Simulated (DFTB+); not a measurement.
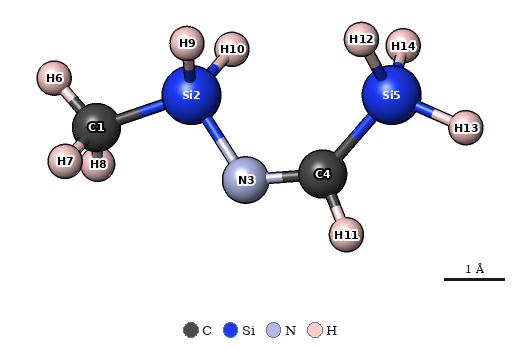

The structure (ball-and-stick view, seen at a tilt; atoms are numbered from 1 in the order of the input). Bond lengths as drawn: C–H 1.09 to 1.14 Å, C–N 1.36 Å, C–Si 1.77 to 1.81 Å, H–Si 1.44 to 1.52 Å and N–Si 1.74 Å.

## C2H9NSi2: energy and gradient calculation

- system: C2H9NSi2
- method: GFN1-xTB, R-SCC, dispersion built in (DFTB+ 25.1)

The geometry: force field.

### Log
```
|  DFTB+ development version (commit: a23bfb2)

Reading input file 'dftb_in.hsd'
Parser version: 14

--------------------------------------------------------------------------------

Processed input in HSD format written to 'dftb_pin.hsd'

Starting initialization...
--------------------------------------------------------------------------------
OpenMP threads:              1
Chosen random seed:          1040112586
Current stacksize:           unlimited
Mode:                        Static calculation
Self consistent charges:     Yes
SCC-tolerance:                 0.100000E-03
Max. scc iterations:                    100
Shell resolved Hubbard:      Yes
Spin polarisation:           No
Nr. of up electrons:            15.000000
Nr. of down electrons:          15.000000
Periodic boundaries:         No
Electronic solver:           Relatively robust
Mixer:                       Broyden mixer
Mixing parameter:                  0.200000
Nr. of chrg. vec. in memory:            100
Max. SCC-cycles:                        100
tblite library version:      0.3.0
-> parametrization:          GFN1-xTB
-> repulsion:                Yes
-> dispersion:               Yes
-> halogen bonding:          Yes
-> electrostatics:           Yes
   -> isotropic:             Yes
   -> anisotropic:           No
   -> third-order:           Yes
Electronic temperature:              0.950045E-03 H      0.258520E-01 eV
Initial charges:             Set automatically (system chrg:   0.000E+00)
Included shells:             C:  s, p
                            Si:  s, p, d
                             N:  s, p
                             H:  s, s2
Extra options:
                             Mulliken analysis
                             Force calculation
Force type                   original

--------------------------------------------------------------------------------

***  Geometry step: 0

 iSCC Total electronic   Diff electronic      SCC error
    1   -0.15966619E+02    0.00000000E+00    0.14586430E+01
    2   -0.16094184E+02   -0.15966619E+02    0.94615070E+00
    3   -0.16103391E+02   -0.12756545E+00    0.59030101E+00
    4   -0.16103816E+02   -0.92066319E-02    0.20790994E+00
    5   -0.16107221E+02   -0.42476282E-03    0.18110786E+00
    6   -0.16112400E+02   -0.34049825E-02    0.31206854E-01
    7   -0.16112575E+02   -0.51797648E-02    0.10521612E-01
    8   -0.16112601E+02   -0.17417240E-03    0.30316029E-02
    9   -0.16112603E+02   -0.26939642E-04    0.14812472E-02
   10   -0.16112603E+02   -0.16747778E-05    0.18639428E-03
   11   -0.16112603E+02   -0.32627514E-06    0.37962227E-03
   12   -0.16112603E+02    0.18023510E-07    0.18256989E-04

Total Energy:                      -15.9466288744 H         -433.9298 eV
Extrapolated to 0K:                -15.9466288744 H         -433.9298 eV
Total Mermin free energy:          -15.9466288744 H         -433.9298 eV
Force related energy:              -15.9466288744 H         -433.9298 eV

--------------------------------------------------------------------------------
--------------------------------------------------------------------------------
SCC                                    +       0.03 ( 56.5%)       0.04 ( 61.4%)
Post-SCC processing                    +       0.02 ( 25.4%)       0.02 ( 22.9%)
--------------------------------------------------------------------------------
Missing                                +       0.01 ( 18.1%)       0.01 ( 15.7%)
Total                                  =       0.06 (100.0%)       0.07 (100.0%)
--------------------------------------------------------------------------------
```

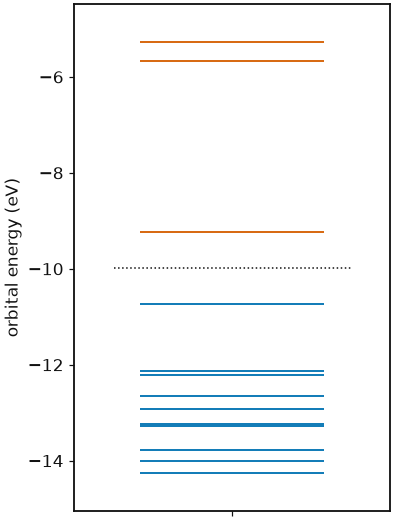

Orbital energies near the frontier; the dotted line parts filled from empty levels, and levels within 0.02 eV of each other stand side by side. Highest filled −10.74 eV, lowest empty −9.24 eV, 1.50 eV apart.

This output came from the following input.

### Input (dftb_in.hsd)
```
Geometry = GenFormat {
  14 C
  C Si N H
     1  1     -1.892100      1.891000      0.218500
     2  2     -0.420700      0.911800      0.313400
     3  3     -0.742900     -0.533000     -0.602800
     4  1      0.226500     -1.483000     -0.736000
     5  2      1.911000     -1.740700     -0.123100
     6  4     -1.828300      2.890200      0.757000
     7  4     -2.778100      1.412600      0.628600
     8  4     -2.140400      2.208000     -0.837300
     9  4     -0.097800      0.548600      1.752400
    10  4      0.756700      1.600500     -0.256900
    11  4     -0.186600     -2.355800     -1.315300
    12  4      1.982500     -1.717900      1.398000
    13  4      2.407400     -3.010100     -0.584500
    14  4      2.789900     -0.651500     -0.583200
}

Hamiltonian = xTB {
  Method = "GFN1-xTB"
  Charge = 0
  SCCTolerance = 0.0001
}

Analysis {
  PrintForces = Yes
}

Options {
  WriteResultsTag = Yes
}

ParserOptions {
  ParserVersion = 14
}
```

Run as:
```bash
dftb+ > dftb.out
```

### Key numbers

- outcome: converged
- Mermin free energy: −15.946629 hartree
- basis functions: 48
- largest force: 4.417 eV/Å
- HOMO: −10.74 eV
- LUMO: −9.24 eV
- dipole moment: 0.73 D
- hardware: 1 thread of Intel Xeon @ 2.50GHz (Skylake/Cascade Lake), 32 GiB of memory available, shared host
- peak memory: 0.073 GiB

### Notes

Settings noted for this run: scf_conv.

Timing: the DFTB+ run behind this (14 atoms in its input) took 0.14 s on one thread of Intel Xeon Platinum 8259CL (Skylake/Cascade Lake). The machine was shared, so the time is rough.
